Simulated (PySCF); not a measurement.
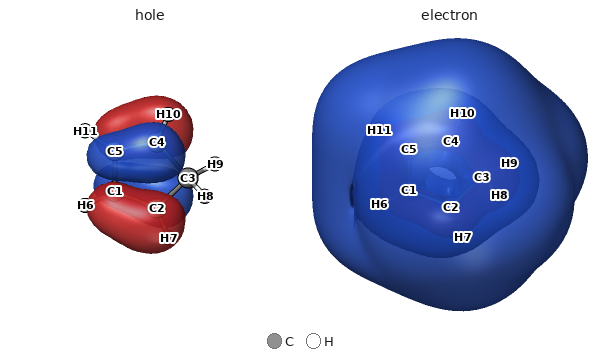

*C$_{5}$H$_{6}$, SMILES `C1=CCC=C1`. Leading natural transition orbital pair of S₂ (full linear response singlet states); the surfaces enclose about 85 % of each orbital's density.*

Method: PBE0/def2-SVPD; geometry: GFN2-xTB; program: PySCF. No frequency check shows the geometry to be a minimum.

The calculation's input:

```python
import numpy as np
from pyscf import gto, scf, dft, tdscf
from pyscf.scf import atom_ks, atom_hf
from scipy.linalg import block_diag

def solve(mol, dm0=None, hcore=None):
    mf = (dft.UKS if mol.spin else dft.RKS)(mol, xc='pbe0')
    mf.grids.level = 3
    mf = mf.density_fit(auxbasis='def2-universal-jkfit')
    mf.conv_tol, mf.max_cycle = 1e-8, 80
    if hcore is not None:
        mf.get_hcore = lambda *args: hcore
    mf.kernel(dm0)
    if not mf.converged:
        mf = mf.newton().run(mf.mo_coeff, mf.mo_occ, max_cycle=30)
    assert mf.converged, 'SCF not converged'
    return mf

mol = gto.M(atom='''
C      0.98512     0.72407     0.00015
C     -0.27902     1.16536    -0.00033
C     -1.21227    -0.00013     0.00036
C     -0.27883    -1.16540    -0.00011
C      0.98526    -0.72391     0.00000
H      1.87829     1.32323     0.00064
H     -0.61715     2.18537    -0.00065
H     -1.86218    -0.00013     0.87793
H     -1.86229    -0.00014    -0.87762
H     -0.61676    -2.18535    -0.00053
H      1.87853    -1.32286    -0.00021
''', basis='def2-svpd', charge=0, spin=0, verbose=4)
mf = solve(mol)
td = mf.TDDFT()
td.nstates, td.singlet, td.conv_tol = 6, True, 1e-5
td.kernel()
td.analyze()
x, y = np.array([p[0] for p in td.xy]), np.array([p[1] + 0 * p[0] for p in td.xy])
f, mu = td.oscillator_strength(), td.transition_dipole()
nto = [td.get_nto(state=i + 1, verbose=4) for i in range(len(td.e))]
# spherically averaged free atoms, for the promolecule
atm = atom_ks.get_atm_nrks(mol, xc='pbe0')
pro = block_diag(*[(atm[a[0]][2] * atm[a[0]][3]) @ atm[a[0]][2].T for a in mol._atom])
np.savez('result.npz', e=td.e, f=f, ok=td.converged, w=[n[0] for n in nto], nto=[n[1] for n in nto], x=x, y=y, c=mf.mo_coeff, occ=mf.mo_occ, eps=mf.mo_energy, pro=pro, mu=mu)
```

Command:

```sh
OMP_NUM_THREADS=1 python input.py
```

The run took 4.9 min on 1 thread of Intel(R) Xeon(R) 6975P-C (Granite Rapids) (shared host), peak memory 0.82 GiB.

Characterise the state.

Answer. 6.29 eV (197 nm), f = 0.000 (dark), π → diffuse (Rydberg-like) orbital; the leading pair carries 100 %; hole on C2 and C4 (27 % each) and C1 and C5 (16 % each), electron on H8 and H9 (13 % each), H7 and H10 (9 % each) and C2, C3 and C4 (9 % each) (atom shares of so diffuse an orbital are rough); their centroids lie 0.6 Å apart. In canonical orbitals it is mainly HOMO → LUMO+1 (99 %). The HOMO–LUMO gap is 5.85 eV.
